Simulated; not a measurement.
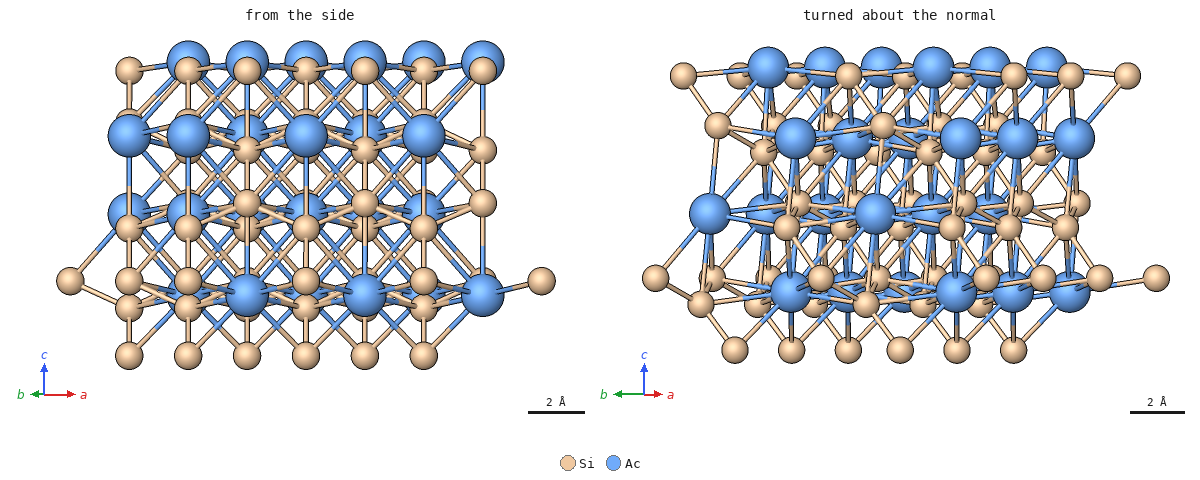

A ball-and-stick picture of a periodic slab, seen from the side and turned about the normal. The surface normal points up in side views; the vacuum is left out. 3×2 cells are drawn in the plane, with atoms at the edges repeated.

The cell holds 4 Ac, 8 Si. The slab was cut from bulk AcSi2 (P6/mmm).

What is its extent along the surface normal?

Answer. About 11 Å from the lowest to the highest atom.

Which lattice plane is parallel to the surface?

Answer. (1 0 1).

Electronic-structure method: DFT PBE, scalar-relativistic, plane waves, PAW. Parameters: plane-wave cutoff 600 eV, k-points on a 9×6×1 grid, Gaussian smearing of 0.1 eV, no spin polarisation.

What work functions does the calculation give?

Answer. 2.39 eV at the top and 4.79 eV at the bottom.

Provenance: a structure type filled with these elements by a generator (whether the compound takes this form wasn't checked); a slab was cut from it. The atoms were relaxed in a fixed cell with DFT PBE, scalar-relativistic, plane waves, PAW.

Run time: the PBE relaxation behind this (12 atoms in its input) took 18 min on 2 threads of Arm Neoverse V1, with a peak memory of 3 GiB. Command: `dft run input.yaml --threads 2 --pin off --max-ram 5632MiB --backend cpu --events-out ev --progress --plain --runs-dir out`. The host was shared with other jobs. The program was a development build.
